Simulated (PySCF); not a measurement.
**C5H10BFS2 (SMILES CCCB1SC[C@H](F)S1): density, localisation and related maps**

Input file:

```
{"job": {"kind": "nmr", "xc": "PBE0", "basis": "pcSseg-1"}, "charge": 0, "multiplicity": 1}
C      2.443610     0.945606    -0.599284
C      2.173625    -0.550538    -0.692959
C      1.213862    -1.026316     0.407922
B     -0.266653    -0.488726     0.287526
S     -1.311085    -0.244073     1.724903
C     -2.870250    -0.002413     0.805064
C     -2.591331     0.598710    -0.559719
F     -3.638971     0.342348    -1.392288
S     -1.043774    -0.107802    -1.280141
H      3.135602     1.257626    -1.377508
H      1.519905     1.507362    -0.717661
H      2.876238     1.194686     0.367354
H      1.740159    -0.780308    -1.668654
H      3.118205    -1.091743    -0.607212
H      1.181024    -2.121297     0.377661
H      1.640593    -0.775034     1.382843
H     -3.343996    -0.978632     0.680361
H     -3.518610     0.641565     1.397534
H     -2.467958     1.688229    -0.528040
```

Run with:

```sh
OMP_NUM_THREADS=1 python probes_run.py task.json out
```

Geometry: GFN2-xTB.

Level of theory: PBE0/pcSseg-1, SCF density, gas phase, non-relativistic in PySCF.

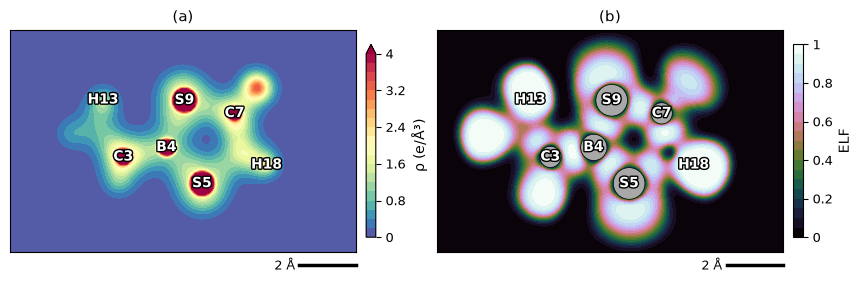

Figure 1. (a) electron density; (b) electron localisation function on the plane of atoms C3, B4 and S5. Grey discs cover the atomic cores in the ELF map.

### What do the fields say about this system?

- The plane passes through C, B, S and H nuclei.
- C–B (1.58 Å): ρ at the midpoint is about 1.4 e/Å³; the ELF peaks at about 1 between the atoms: localised, covalent bonding.
- B–S (1.79 Å): the density is about 1.2 e/Å³ at the midpoint; the ELF peaks at about 0.95 between the atoms; localised, covalent bonding.
- C–S (1.85 Å): ρ is about 1.2 e/Å³ halfway; the ELF peaks at about 0.95 between the atoms (a covalent bond).
- The ELF also peaks beside S5, F8 and S9, away from the bonds: lone-pair regions.

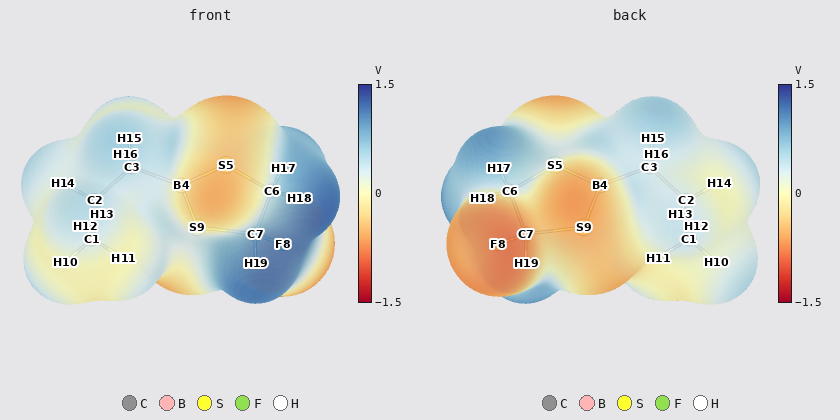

Figure 2. The electrostatic potential painted on the density surface at 0.002 e/bohr³, seen from the front and from behind; the colour scale runs from red (negative) to blue (positive).

### Describe the electrostatic potential map.

The most negative region (about −0.8 V, or −18 kcal/mol for a unit charge) lies over F8, the most positive (about +1.2 V, or +28 kcal/mol for a unit charge) over H18 and H19.

Run time: the PBE0/pcSseg-1 NMR shielding run behind this (19 atoms in its input) took 52 s of wall time on one thread of Arm Neoverse V2, with a peak memory of 1 GiB. The host was shared with other jobs.
